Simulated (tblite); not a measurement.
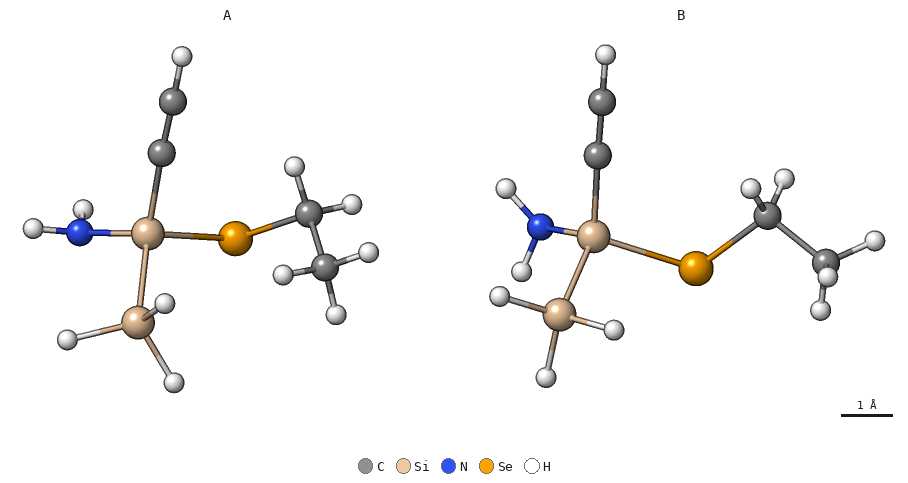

Two geometries of C4H11NSeSi2, drawn at one scale. One is the start of a relaxation, the other its converged end. The picture is a ball-and-stick view, seen at a tilt.

Computed with GFN2-xTB geometry optimisation, gas phase in tblite 0.8.0. 

Which one is relaxed?

Structure A is the relaxed one. The largest move after the best rigid fit is that of an H atom, 1.81 Å. Largest moves by element: H 1.81 Å, Se 1.05 Å, C 1.00 Å, Si 0.67 Å, N 0.34 Å. Near-neighbour distances that change, for instance: Si–Si 2.225 → 2.324 Å, N–Si 1.789 → 1.722 Å, Se–Si 2.277 → 2.331 Å, C–H 1.128 → 1.088 Å. Among the angles between lasting bonds that change: Si–Se–C 111.6° → 98.0°, Si–Si–Se 106.9° → 116.9°, C–Si–Se 111.4° → 104.5°. Among other motions, groups turn about C–Se by about 70°, Si–Si by about 50°, C–C by about 35°. Over 251 geometry steps the energy falls by 0.730 eV.

Cost: the GFN2-xTB geometry optimisation behind this (19 atoms in its input) needed 4.7 s on one thread of Arm Neoverse N1, with a peak memory of 0.18 GiB. The host was shared, so the time is rough.
